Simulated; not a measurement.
SiHCl2O2 (charge −1): geometry relaxation

- system: SiHCl2O2, charge −1
- method: r2SCAN/def2-SVP, RKS

The geometry comes from this level: PBE0-D4/def2-TZVP. Figures and captions count atoms from 1; the log counts them from 0 in places.

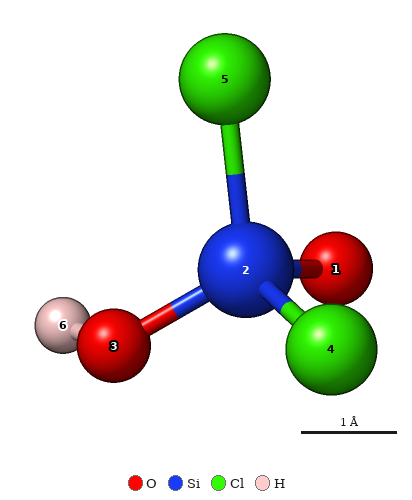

*The structure as given in the input (ball-and-stick view, seen at a tilt; atoms are numbered from 1 in the order of the input).*

Bond lengths as drawn: Cl–Si 2.01 to 2.03 Å, H–O 0.96 Å and O–Si 1.62 to 1.65 Å.

**Input file**
```yaml
crystal:
  periodic: [false, false, false]
  atoms:
    - symbol: O
      position_ang: [-1.226100, 0.180900, 1.211600]
    - symbol: Si
      position_ang: [-0.270900, 0.041200, -0.123700]
    - symbol: O
      position_ang: [1.051900, -0.855800, 0.114900]
    - symbol: Cl
      position_ang: [-1.218400, -0.789200, -1.696000]
    - symbol: Cl
      position_ang: [0.111400, 2.012000, -0.434200]
    - symbol: H
      position_ang: [1.594100, -0.653200, 0.881200]
basis:
  gaussian: {orbitals: def2-SVP}
total_charge: -1
hamiltonian: {xc: {name: r2SCAN}}
relax: {}
```

Machine: 1 thread of Arm Neoverse V1, 24 GiB of memory available, shared host.

Launch command:
```bash
dft run run.yaml --threads 1 --pin off --max-ram 3480MiB --events-out events.jsonl --progress --plain --runs-dir runs
```

**Output**
```
The last accepted step is kept in runs//last_step.txt (removed where the run ends without a failure and the disk answers)
Functional definition: r2SCAN
  name "r2SCAN"
  parameter k0 = 0.174
  parameter k1 = 0.065
  parameter a1 = 4.9479
  exchange = r2scan_x(k0 = k0, k1 = k1, a1 = a1)
  correlation = r2scan_c
930 factors; their error is unknown
mean field evaluation 1: about -37014.7826 eV, gradient 5.7e1 eV
mean field evaluation 2: about -36903.6997 eV, gradient 1.8e2 eV
mean field evaluation 4: about -37020.8552 eV, gradient 1.4e1 eV
mean field evaluation 8: about -37021.1862 eV, gradient 2.4e-2 eV
mean field evaluation 16: about -37021.1221 eV, gradient 1.5e-5 eV
mean field -37021.12214860 eV, -1360.5011451432 hartree, gradient 1.5e-5 eV, S^2 0.000000; 0 other end points of the search recorded, 0 dependent functions left out
the calculation of the forces begins
reference -37021.12215517 eV, -1360.5011453845 hartree; 33, 33 occupied and 54, 54 virtual orbitals, 930 factors
relax step   1: F+E_penalty+E_count = -37021.12214860 eV  Δ(F+E_penalty+E_count) = +0.000e0 eV  max|allowed force component| = 6.721e0 eV/Å  Δτ_max = 0.0000 Å  (28 SCF iters, accepted)
these checks for a lower state are left out or cut short: starts, cluster_reference, orbital_swaps, neighbouring_geometries, increment
930 factors; their error is unknown
mean field -37022.01178313 eV, -1360.5338386093 hartree, gradient 1.0e-5 eV, S^2 0.000000; 0 other end points of the search recorded, 0 dependent functions left out
[... from here on the field's lines of each further geometry are left out, up to the last ...]
relax step   2: F+E_penalty+E_count = -37022.01178313 eV  Δ(F+E_penalty+E_count) = -8.896e-1 eV  max|allowed force component| = 2.498e0 eV/Å  Δτ_max = 0.1949 Å  (35 SCF iters, accepted)
relax step   3: F+E_penalty+E_count = -37022.10963939 eV  Δ(F+E_penalty+E_count) = -9.786e-2 eV  max|allowed force component| = 6.962e-1 eV/Å  Δτ_max = 0.0444 Å  (30 SCF iters, accepted)
relax step   4: F+E_penalty+E_count = -37022.12811115 eV  Δ(F+E_penalty+E_count) = -1.847e-2 eV  max|allowed force component| = 1.908e-1 eV/Å  Δτ_max = 0.0231 Å  (31 SCF iters, accepted)
relax step   5: F+E_penalty+E_count = -37022.13462481 eV  Δ(F+E_penalty+E_count) = -6.514e-3 eV  max|allowed force component| = 2.187e-1 eV/Å  Δτ_max = 0.0207 Å  (30 SCF iters, accepted)
relax step   6: F+E_penalty+E_count = -37022.14089633 eV  Δ(F+E_penalty+E_count) = -6.272e-3 eV  max|allowed force component| = 2.073e-1 eV/Å  Δτ_max = 0.0493 Å  (31 SCF iters, accepted)
relax step   7: F+E_penalty+E_count = -37022.14418203 eV  Δ(F+E_penalty+E_count) = -3.286e-3 eV  max|allowed force component| = 1.506e-1 eV/Å  Δτ_max = 0.0292 Å  (31 SCF iters, accepted)
relax step   8: F+E_penalty+E_count = -37022.14468466 eV  Δ(F+E_penalty+E_count) = -5.026e-4 eV  max|allowed force component| = 7.600e-1 eV/Å  Δτ_max = 0.1144 Å  (30 SCF iters, accepted)
relax step   9: F+E_penalty+E_count = -37022.15648984 eV  Δ(F+E_penalty+E_count) = -1.181e-2 eV  max|allowed force component| = 8.586e-2 eV/Å  Δτ_max = 0.1316 Å  (31 SCF iters, accepted)
relax step  10: F+E_penalty+E_count = -37022.14729406 eV  Δ(F+E_penalty+E_count) = +9.196e-3 eV  max|allowed force component| = 5.995e-1 eV/Å  Δτ_max = 0.0722 Å  (30 SCF iters, rejected (line search))
relax step  11: F+E_penalty+E_count = -37022.15720253 eV  Δ(F+E_penalty+E_count) = -7.127e-4 eV  max|allowed force component| = 1.491e-1 eV/Å  Δτ_max = 0.0289 Å  (31 SCF iters, accepted)
relax step  12: F+E_penalty+E_count = -37022.15779435 eV  Δ(F+E_penalty+E_count) = -5.918e-4 eV  max|allowed force component| = 3.915e-2 eV/Å  Δτ_max = 0.0087 Å  (31 SCF iters, accepted)
the calculation of the forces begins
reference -37022.15795450 eV, -1360.5392103081 hartree; 33, 33 occupied and 54, 54 virtual orbitals, 930 factors
relax step  13: F+E_penalty+E_count = -37022.15794806 eV  Δ(F+E_penalty+E_count) = -1.537e-4 eV  max|allowed force component| = 6.427e-3 eV/Å  Δτ_max = 0.0162 Å  (31 SCF iters, accepted)
```

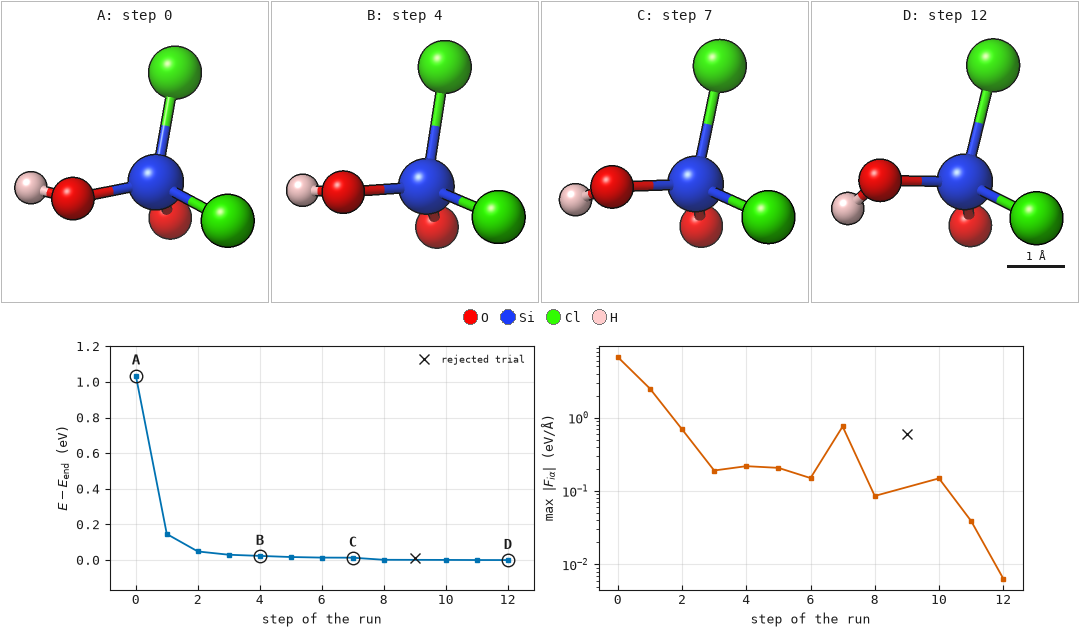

*Frames of the relaxation (ball-and-stick view, seen at a tilt) above the curves, on which the letters mark them (the first geometry is step 0 here and step 1 in the log).*

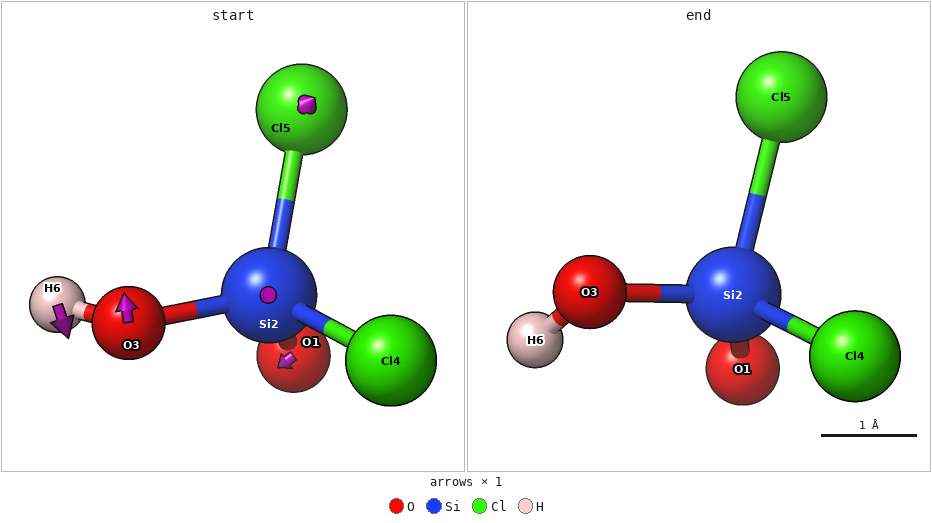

*Before (left) and after (right) the relaxation, at one scale (ball-and-stick view, seen at a tilt). The pink arrows give the displacements, at true length.*

Over 12 geometry steps the energy falls by 1.036 eV. Largest force component: 6.7 eV/Å at the start, 0.0064 eV/Å at the end. The line search rejected the trial step at point 9 (counted from 0) and went back. The largest move after the best rigid fit is that of H6, 0.39 Å. Largest moves by element: H 0.39 Å, O 0.33 Å, Cl 0.28 Å, Si 0.18 Å. Distances before and after: Si2–Cl4 2.015 → 2.141 Å, Si2–Cl5 2.031 → 2.142 Å, O1–Si2 1.648 → 1.551 Å, Si2–O3 1.616 → 1.690 Å. Among the angles that change: O1–Si2–Cl5 98.7° → 116.6°, Si2–O3–H6 117.6° → 104.6°, O3–Si2–Cl5 114.0° → 102.0°. (Atoms are counted from 1 in the order of the input.)

```
930 factors; their error is unknown
mean field -37022.15794806 eV, -1360.5392100713 hartree, gradient 1.4e-5 eV, S^2 0.000000; 1 other end points of the search recorded, 0 dependent functions left out
the calculation of the forces begins
reference -37022.15795450 eV, -1360.5392103081 hartree; 33, 33 occupied and 54, 54 virtual orbitals, 930 factors
Total energy: -37022.15795450 eV, -1360.5392103081 hartree
Atom 0 at    -1.139157     0.031713     1.340603 Å, force    -0.001496    -0.000266     0.001790 eV/Å
Atom 1 at    -0.308505     0.115289     0.033312 Å, force    -0.004809     0.002733    -0.000229 eV/Å
Atom 2 at     1.227063    -0.590055     0.054763 Å, force     0.006427    -0.001875     0.000594 eV/Å
Atom 3 at    -1.174616    -0.764643    -1.716046 Å, force    -0.000431    -0.001576    -0.000562 eV/Å
Atom 4 at     0.113814     2.078476    -0.711325 Å, force     0.000587     0.002397    -0.000767 eV/Å
Atom 5 at     1.323400    -0.934880     0.952493 Å, force    -0.000279    -0.001412    -0.000826 eV/Å
Dipole moment:     0.382554    -0.078771    -0.259107 e Å
```

**Trajectory as extended XYZ (Å, eV, eV/Å), 13 frames, from step=1 to step=13**
```
6
Properties=species:S:1:pos:R:3:forces:R:3 step=1 energy=-37021.12215
O    -1.2261    0.1809    1.2116    1.7233  -0.9374  -2.5900
Si   -0.2709    0.0412   -0.1237   -4.5315   0.7792   6.7211
O     1.0519   -0.8558    0.1149    2.2845  -1.2291  -0.9147
Cl   -1.2184   -0.7892   -1.6960   -0.3578  -0.6897  -1.9094
Cl    0.1114    2.0120   -0.4342    1.1856   1.8616  -1.4160
H     1.5941   -0.6532    0.8812   -0.3040   0.2153   0.1090
6
Properties=species:S:1:pos:R:3:forces:R:3 step=2 energy=-37022.01178
O    -1.2704    0.0528    1.3353    1.2205   0.0946  -1.9718
Si   -0.3549    0.0605    0.0172   -2.0748   0.3559   2.4983
O     1.0532   -0.8042    0.0822    1.0463  -0.4322  -0.3985
Cl   -1.1761   -0.7644   -1.7597    0.0088   0.0635  -0.1036
Cl    0.2088    2.0564   -0.5970    0.0605  -0.2146  -0.0858
H     1.5813   -0.6652    0.8759   -0.2613   0.1328   0.0614
6
Properties=species:S:1:pos:R:3:forces:R:3 step=3 energy=-37022.10964
O    -1.2662    0.0379    1.3410    0.3219   0.0503  -0.6962
Si   -0.3816    0.0478    0.0494   -0.4165   0.2459   0.6582
O     1.0744   -0.7798    0.0715    0.4179  -0.2635  -0.2386
Cl   -1.1815   -0.7377   -1.7730   -0.0050   0.0265   0.1488
Cl    0.2242    2.0235   -0.6225   -0.0829  -0.1643   0.0790
H     1.5727   -0.6558    0.8875   -0.2353   0.1051   0.0488
6
Properties=species:S:1:pos:R:3:forces:R:3 step=4 energy=-37022.12811
O    -1.2637    0.0339    1.3183   -0.1034   0.0671   0.1232
Si   -0.3740    0.0563    0.0534    0.1512   0.0400  -0.1342
O     1.0915   -0.7747    0.0612    0.1908  -0.0955  -0.1495
Cl   -1.1886   -0.7378   -1.7541   -0.0083   0.0108   0.0425
Cl    0.2184    2.0259   -0.6233   -0.0509  -0.0982   0.0717
H     1.5584   -0.6677    0.8983   -0.1795   0.0759   0.0463
6
Properties=species:S:1:pos:R:3:forces:R:3 step=5 energy=-37022.13462
O    -1.2554    0.0389    1.3136   -0.1320   0.0109   0.2187
Si   -0.3686    0.0546    0.0486    0.2167   0.0149  -0.1831
O     1.1057   -0.7685    0.0516    0.0829  -0.0536  -0.0824
Cl   -1.1945   -0.7402   -1.7507   -0.0015  -0.0018   0.0094
Cl    0.2147    2.0219   -0.6171   -0.0241  -0.0160   0.0137
H     1.5402   -0.6708    0.9078   -0.1419   0.0457   0.0237
6
Properties=species:S:1:pos:R:3:forces:R:3 step=6 energy=-37022.14090
O    -1.2351    0.0406    1.3147   -0.0089  -0.0319   0.1306
Si   -0.3550    0.0582    0.0416    0.0684  -0.0321  -0.0915
O     1.1272   -0.7564    0.0327    0.0592   0.0292   0.2073
Cl   -1.1959   -0.7444   -1.7437   -0.0196  -0.0091  -0.0488
Cl    0.2038    2.0242   -0.6176    0.0095   0.0721  -0.0413
H     1.4971   -0.6863    0.9261   -0.1086  -0.0281  -0.1563
6
Properties=species:S:1:pos:R:3:forces:R:3 step=7 energy=-37022.14418
O    -1.2183    0.0341    1.3196   -0.0005  -0.0075   0.0683
Si   -0.3499    0.0623    0.0371    0.0402  -0.0256  -0.0287
O     1.1355   -0.7460    0.0349    0.0645   0.0313   0.1506
Cl   -1.1990   -0.7411   -1.7467    0.0046  -0.0039  -0.0167
Cl    0.1935    2.0321   -0.6310    0.0011   0.0279  -0.0235
H     1.4801   -0.7056    0.9399   -0.1098  -0.0222  -0.1499
6
Properties=species:S:1:pos:R:3:forces:R:3 step=8 energy=-37022.14468
O    -1.1618    0.0222    1.3403    0.0154   0.0390  -0.0901
Si   -0.3331    0.0815    0.0286   -0.0024  -0.0150   0.0618
O     1.1652   -0.7009    0.0280    0.2439  -0.0223   0.7427
Cl   -1.1896   -0.7394   -1.7473   -0.0226   0.0010   0.0181
Cl    0.1549    2.0572   -0.6728   -0.0154  -0.0457   0.0275
H     1.4063   -0.7847    0.9770   -0.2188   0.0430  -0.7600
6
Properties=species:S:1:pos:R:3:forces:R:3 step=9 energy=-37022.15649
O    -1.1447    0.0306    1.3344    0.0296  -0.0118  -0.0027
Si   -0.3087    0.1047    0.0296   -0.0733   0.0108   0.0351
O     1.2192   -0.6188    0.0522    0.0050  -0.0027   0.0319
Cl   -1.1882   -0.7508   -1.7260    0.0472  -0.0181   0.0212
Cl    0.1155    2.0731   -0.7049    0.0344  -0.0057   0.0004
H     1.3490   -0.9029    0.9685   -0.0429   0.0274  -0.0859
6
Properties=species:S:1:pos:R:3:forces:R:3 step=10 energy=-37022.14729 accepted=F
O    -1.1409    0.0333    1.3453   -0.0557   0.0446  -0.0043
Si   -0.3191    0.1306    0.0339    0.1821  -0.1385  -0.0374
O     1.2221   -0.5653    0.0404    0.0767  -0.2415   0.5995
Cl   -1.1603   -0.8029   -1.7043   -0.0581   0.1281   0.0011
Cl    0.1340    2.0908   -0.6969   -0.1087  -0.0102  -0.0488
H     1.3062   -0.9507    0.9354   -0.0362   0.2176  -0.5101
6
Properties=species:S:1:pos:R:3:forces:R:3 step=11 energy=-37022.15720
O    -1.1368    0.0276    1.3423   -0.0180  -0.0054   0.0405
Si   -0.3087    0.1089    0.0344   -0.0298   0.0643  -0.1491
O     1.2222   -0.6033    0.0485    0.0058  -0.0011   0.0096
Cl   -1.1780   -0.7618   -1.7219    0.0139   0.0155   0.0461
Cl    0.1195    2.0769   -0.7076   -0.0139  -0.0377   0.0218
H     1.3238   -0.9124    0.9581    0.0420  -0.0356   0.0311
6
Properties=species:S:1:pos:R:3:forces:R:3 step=12 energy=-37022.15779
O    -1.1392    0.0301    1.3397   -0.0030  -0.0030   0.0164
Si   -0.3089    0.1114    0.0324   -0.0153   0.0163  -0.0372
O     1.2236   -0.6006    0.0508    0.0042  -0.0081   0.0391
Cl   -1.1780   -0.7623   -1.7193    0.0088   0.0040   0.0112
Cl    0.1168    2.0774   -0.7075    0.0000  -0.0105   0.0021
H     1.3277   -0.9202    0.9577    0.0053   0.0013  -0.0317
6
Properties=species:S:1:pos:R:3:forces:R:3 step=13 energy=-37022.15795
O    -1.1392    0.0317    1.3406   -0.0015  -0.0003   0.0018
Si   -0.3085    0.1153    0.0333   -0.0048   0.0027  -0.0002
O     1.2271   -0.5901    0.0548    0.0064  -0.0019   0.0006
Cl   -1.1746   -0.7646   -1.7160   -0.0004  -0.0016  -0.0006
Cl    0.1138    2.0785   -0.7113    0.0006   0.0024  -0.0008
H     1.3234   -0.9349    0.9525   -0.0003  -0.0014  -0.0008
```

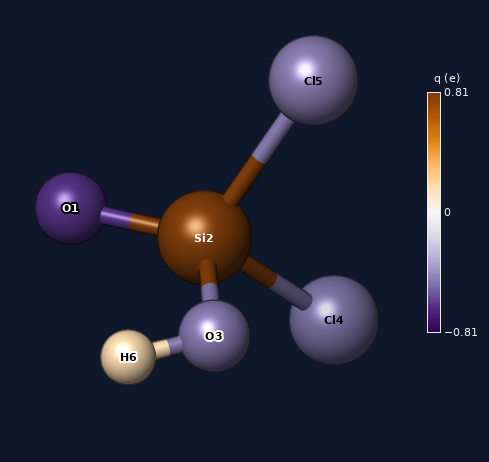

*Mulliken charges, as the colour of each atom (ball-and-stick view, seen at a tilt; atoms are numbered from 1 in the order of the input).*

By element: O −0.61 to −0.46, Si +0.77, Cl −0.44 and H +0.17 e.

**Key numbers**

| quantity | value |
| --- | --- |
| outcome | converged |
| total energy | −1360.539210 hartree |
| basis functions | 87 |
| largest force | 0.007 eV/Å |
| SCF solution under orbital rotations | stable |
| wall time | 82 s |
| peak memory | 0.14 GiB |
